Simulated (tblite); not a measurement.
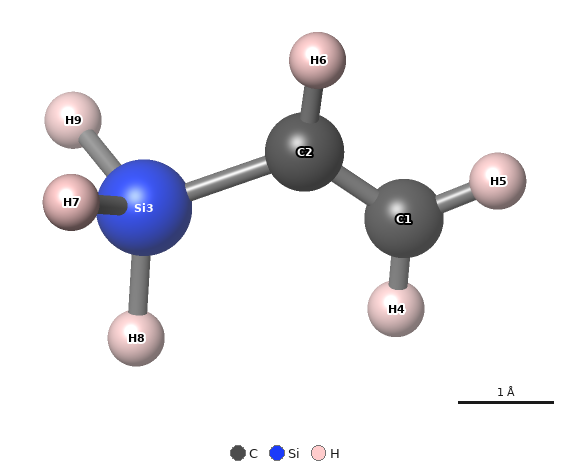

Fig. 1: The structure as given in the input (ball-and-stick view, seen at a tilt; atoms are numbered from 1 in the order of the input).

## Geometry relaxation, with input and output: C₂H₆Si

The run: geometry relaxation of C₂H₆Si (vinylsilane), SMILES C=C[SiH3]. Method and program: GFN2-xTB geometry optimisation, gas phase (tblite 0.8.0).

The input:
```
{"job": {"kind": "relax", "xc": "GFN2-xTB", "basis": "xTB"}, "charge": 0, "multiplicity": 1}
C      1.494300    -0.108200    -0.300000
C      0.501300     0.069300     0.553300
Si    -1.226400     0.055400     0.018900
H      1.343400    -0.227500    -1.382200
H      2.505500    -0.102900     0.078200
H      0.705600     0.196800     1.642300
H     -2.021500    -0.867100     0.862300
H     -1.414000    -0.389300    -1.346000
H     -1.861000     1.385500     0.250100
```

The first line tells a small driver script what to run in tblite; the rest is the geometry in Å.

Launched with:
```bash
OMP_NUM_THREADS=1 python <driver script> task.json out
```

The program's output:
```
step      E/eV     max force
  0    -245.30675    2.483
  1    -245.39617    0.740
  2    -245.42011    0.498
  3    -245.44212    0.345
  4    -245.44922    0.264
  5    -245.45194    0.184
  6    -245.45291    0.076
  7    -245.45367    0.102
  8    -245.45464    0.096
  9    -245.45528    0.077
 10    -245.45569    0.050
 11    -245.45592    0.040
 12    -245.45605    0.034
 13    -245.45615    0.031
 14    -245.45623    0.039
 15    -245.45631    0.034
 16    -245.45640    0.030
 17    -245.45647    0.022
 18    -245.45650    0.013
 19    -245.45652    0.014
 20    -245.45654    0.017
 21    -245.45657    0.021
 22    -245.45661    0.022
 23    -245.45665    0.018
 24    -245.45668    0.015
 25    -245.45670    0.014
 26    -245.45671    0.014
 27    -245.45674    0.015
 28    -245.45676    0.013
 29    -245.45677    0.011
 30    -245.45678    0.012
 31    -245.45679    0.013
 32    -245.45681    0.013
 33    -245.45682    0.008
```

Trajectory as extended XYZ (Å, eV, eV/Å), 12 of the 34 frames kept, from step=0 to step=33:
```
9
Properties=species:S:1:pos:R:3:forces:R:3 step=0 energy=-245.30675
C     1.4943   -0.1082   -0.3000    0.4380   0.0870  -0.0980
C     0.5013    0.0693    0.5533    1.1570   0.0120   1.0150
Si   -1.2264    0.0554    0.0189   -2.4630   0.2450   0.2030
H     1.3434   -0.2275   -1.3822    0.1230   0.0340   0.7460
H     2.5055   -0.1029    0.0782    0.2100  -0.0750  -0.3580
H     0.7056    0.1968    1.6423    0.0180  -0.1030  -0.9590
H    -2.0215   -0.8671    0.8623    0.1800   0.0480  -0.0580
H    -1.4140   -0.3893   -1.3460    0.0920   0.0180  -0.3230
H    -1.8610    1.3855    0.2501    0.2450  -0.2680  -0.1690
9
Properties=species:S:1:pos:R:3:forces:R:3 step=3 energy=-245.44212
C     1.5122   -0.1000   -0.2869   -0.1190   0.0580   0.2270
C     0.5055    0.0650    0.5582   -0.1390  -0.0420  -0.1780
Si   -1.3019    0.0625    0.0318    0.2260  -0.1580  -0.1460
H     1.3493   -0.2265   -1.3450    0.0490  -0.0220   0.0280
H     2.5315   -0.1079    0.0554    0.2180  -0.0080  -0.0880
H     0.7174    0.1938    1.6143    0.0450  -0.0050  -0.0610
H    -2.0222   -0.8759    0.8698   -0.1690  -0.2190   0.2060
H    -1.4090   -0.3851   -1.3618    0.0070   0.1170   0.0520
H    -1.8556    1.3862    0.2412   -0.1180   0.2810  -0.0390
9
Properties=species:S:1:pos:R:3:forces:R:3 step=6 energy=-245.45291
C     1.5152   -0.0965   -0.2771    0.0370  -0.0220  -0.0500
C     0.4976    0.0621    0.5531    0.0610  -0.0140   0.0210
Si   -1.3076    0.0566    0.0305   -0.0130  -0.0090   0.0740
H     1.3542   -0.2277   -1.3349    0.0430  -0.0210  -0.0320
H     2.5466   -0.1088    0.0455   -0.0220   0.0290  -0.0010
H     0.7210    0.1930    1.6055   -0.0480   0.0060   0.0270
H    -2.0314   -0.8892    0.8823   -0.0310  -0.0240   0.0270
H    -1.4080   -0.3770   -1.3637   -0.0160   0.0710  -0.0040
H    -1.8603    1.3995    0.2357   -0.0110  -0.0160  -0.0610
9
Properties=species:S:1:pos:R:3:forces:R:3 step=9 energy=-245.45528
C     1.5185   -0.0986   -0.2802    0.0190  -0.0020   0.0020
C     0.5030    0.0589    0.5530   -0.0670  -0.0150  -0.0040
Si   -1.3073    0.0527    0.0391   -0.0430   0.0050   0.0170
H     1.3618   -0.2316   -1.3390    0.0130  -0.0190   0.0000
H     2.5483   -0.1042    0.0438    0.0230   0.0210   0.0040
H     0.7152    0.1937    1.6079    0.0250  -0.0040  -0.0100
H    -2.0385   -0.8959    0.8894    0.0250   0.0400  -0.0230
H    -1.4104   -0.3634   -1.3625   -0.0120   0.0440   0.0370
H    -1.8635    1.4005    0.2254    0.0180  -0.0710  -0.0230
9
Properties=species:S:1:pos:R:3:forces:R:3 step=12 energy=-245.45605
C     1.5197   -0.0993   -0.2800   -0.0140   0.0010   0.0090
C     0.5014    0.0560    0.5519    0.0130  -0.0100  -0.0070
Si   -1.3102    0.0509    0.0429    0.0280  -0.0090  -0.0180
H     1.3661   -0.2349   -1.3394    0.0030  -0.0140   0.0160
H     2.5509   -0.1004    0.0434   -0.0160   0.0190   0.0120
H     0.7154    0.1934    1.6067    0.0160  -0.0060  -0.0200
H    -2.0397   -0.8958    0.8911   -0.0010   0.0060   0.0070
H    -1.4126   -0.3541   -1.3593   -0.0170   0.0080  -0.0080
H    -1.8639    1.3961    0.2196   -0.0120   0.0060   0.0100
9
Properties=species:S:1:pos:R:3:forces:R:3 step=15 energy=-245.45631
C     1.5195   -0.0996   -0.2797    0.0190  -0.0040  -0.0110
C     0.5014    0.0538    0.5514    0.0030  -0.0010   0.0060
Si   -1.3082    0.0499    0.0421   -0.0230   0.0080   0.0030
H     1.3677   -0.2383   -1.3382    0.0010  -0.0130  -0.0100
H     2.5494   -0.0962    0.0455    0.0080   0.0120   0.0110
H     0.7178    0.1926    1.6044    0.0060   0.0010   0.0150
H    -2.0394   -0.8939    0.8918    0.0000  -0.0030   0.0060
H    -1.4159   -0.3503   -1.3596   -0.0110  -0.0060  -0.0320
H    -1.8651    1.3941    0.2193   -0.0020   0.0060   0.0120
9
Properties=species:S:1:pos:R:3:forces:R:3 step=18 energy=-245.45650
C     1.5208   -0.1002   -0.2799    0.0000  -0.0020   0.0020
C     0.5019    0.0516    0.5509   -0.0070   0.0050  -0.0030
Si   -1.3091    0.0495    0.0412   -0.0060   0.0000  -0.0070
H     1.3695   -0.2429   -1.3380    0.0090  -0.0070  -0.0060
H     2.5498   -0.0912    0.0482    0.0100   0.0020  -0.0030
H     0.7204    0.1919    1.6038   -0.0110   0.0040   0.0030
H    -2.0397   -0.8933    0.8935    0.0030   0.0000  -0.0050
H    -1.4200   -0.3474   -1.3633   -0.0050  -0.0010   0.0080
H    -1.8665    1.3939    0.2205    0.0060   0.0000   0.0100
9
Properties=species:S:1:pos:R:3:forces:R:3 step=21 energy=-245.45657
C     1.5213   -0.1006   -0.2798    0.0000   0.0010   0.0010
C     0.5014    0.0519    0.5503    0.0090  -0.0010  -0.0070
Si   -1.3102    0.0496    0.0402    0.0160   0.0010   0.0080
H     1.3714   -0.2451   -1.3385    0.0070  -0.0020   0.0160
H     2.5510   -0.0897    0.0483   -0.0140  -0.0010  -0.0050
H     0.7192    0.1925    1.6040   -0.0130   0.0050  -0.0160
H    -2.0393   -0.8934    0.8930   -0.0020  -0.0050  -0.0030
H    -1.4218   -0.3472   -1.3636   -0.0060  -0.0010  -0.0020
H    -1.8658    1.3940    0.2228    0.0030   0.0030   0.0070
9
Properties=species:S:1:pos:R:3:forces:R:3 step=24 energy=-245.45668
C     1.5228   -0.1015   -0.2795    0.0060   0.0030  -0.0040
C     0.5012    0.0517    0.5481    0.0020  -0.0050  -0.0040
Si   -1.3102    0.0496    0.0393    0.0000   0.0000   0.0070
H     1.3767   -0.2509   -1.3377   -0.0070   0.0020   0.0020
H     2.5519   -0.0857    0.0488   -0.0030  -0.0070   0.0110
H     0.7150    0.1944    1.6019    0.0020   0.0120  -0.0080
H    -2.0387   -0.8940    0.8918   -0.0010  -0.0070  -0.0010
H    -1.4274   -0.3456   -1.3644   -0.0020   0.0030  -0.0040
H    -1.8642    1.3940    0.2286    0.0040  -0.0010   0.0010
9
Properties=species:S:1:pos:R:3:forces:R:3 step=27 energy=-245.45674
C     1.5239   -0.1014   -0.2797   -0.0060  -0.0040   0.0020
C     0.5013    0.0510    0.5465   -0.0060   0.0060   0.0010
Si   -1.3102    0.0493    0.0397   -0.0080  -0.0070  -0.0110
H     1.3778   -0.2527   -1.3373    0.0000   0.0000  -0.0120
H     2.5520   -0.0853    0.0507    0.0080  -0.0040   0.0060
H     0.7138    0.1971    1.5998    0.0080   0.0080   0.0060
H    -2.0387   -0.8955    0.8912    0.0020  -0.0040  -0.0020
H    -1.4298   -0.3444   -1.3650    0.0000   0.0060   0.0070
H    -1.8630    1.3940    0.2309    0.0030  -0.0020   0.0020
9
Properties=species:S:1:pos:R:3:forces:R:3 step=30 energy=-245.45678
C     1.5245   -0.1020   -0.2799   -0.0040  -0.0050   0.0020
C     0.5009    0.0514    0.5452    0.0010   0.0090   0.0030
Si   -1.3110    0.0486    0.0391    0.0030   0.0000   0.0030
H     1.3792   -0.2546   -1.3378    0.0070  -0.0010   0.0050
H     2.5524   -0.0854    0.0530   -0.0090  -0.0020  -0.0070
H     0.7131    0.2008    1.5983    0.0050   0.0020   0.0010
H    -2.0384   -0.8975    0.8900    0.0010  -0.0040  -0.0010
H    -1.4324   -0.3430   -1.3651   -0.0010   0.0030  -0.0070
H    -1.8611    1.3937    0.2341   -0.0020  -0.0020   0.0000
9
Properties=species:S:1:pos:R:3:forces:R:3 step=33 energy=-245.45682
C     1.5242   -0.1033   -0.2796    0.0030   0.0040  -0.0010
C     0.5005    0.0531    0.5447    0.0020  -0.0010   0.0010
Si   -1.3114    0.0479    0.0388    0.0030   0.0050   0.0050
H     1.3813   -0.2564   -1.3377   -0.0030  -0.0050   0.0050
H     2.5516   -0.0859    0.0540   -0.0010  -0.0030  -0.0030
H     0.7138    0.2042    1.5974   -0.0010   0.0020  -0.0010
H    -2.0380   -0.8998    0.8890    0.0030  -0.0020  -0.0030
H    -1.4345   -0.3409   -1.3661    0.0010   0.0020  -0.0040
H    -1.8602    1.3931    0.2364   -0.0070  -0.0010   0.0000
```

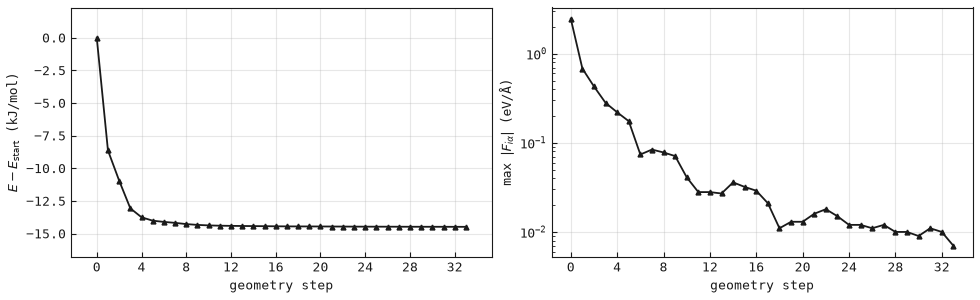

Fig. 2: Progress of the relaxation, step by step (steps are counted from 0).

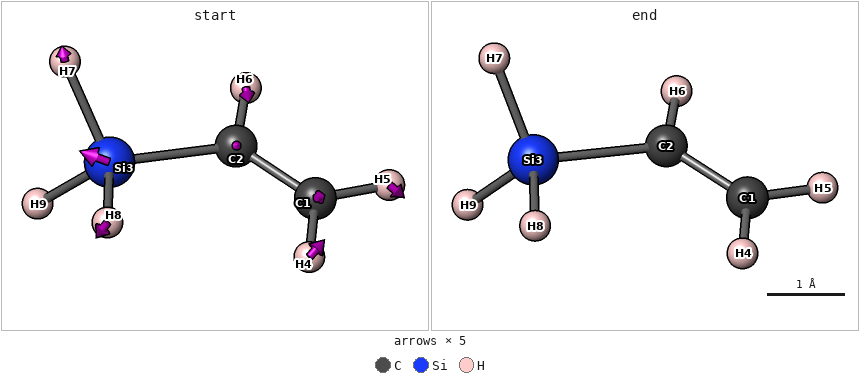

Fig. 3: Before (left) and after (right) the relaxation, at one scale (ball-and-stick view, seen at a tilt). The pink arrows give the displacements, magnified 5 times. Over 33 geometry steps the energy falls by 14.5 kJ/mol. The largest force component goes from 2.5 to 0.007 eV/Å. Si3 moves most after the best rigid fit: 0.088 Å. By element the largest moves are Si 0.088 Å, H 0.065 Å, C 0.036 Å. Among the contacts that change: C2–Si3 1.809 → 1.881 Å, C2–H6 1.115 → 1.085 Å, Si3–H9 1.492 → 1.466 Å, C1–H4 1.099 → 1.079 Å. Among the angles that change: H7–Si3–H9 103.8° → 109.2°, C2–C1–H5 118.5° → 122.8°, H7–Si3–H8 106.0° → 110.1°. (Atoms are counted from 1 in the order of the input.)

Summary:

| quantity | value |
| --- | --- |
| outcome | converged |
| total energy | −245.4568 eV |
| hardware | 1 CPU thread, shared host |
| peak memory | 0.19 GiB |

Time and hardware: the GFN2-xTB geometry optimisation behind this (9 atoms in its input) took 0.11 s of wall time on one thread of Arm Neoverse V1. The machine was shared, so the time is rough.
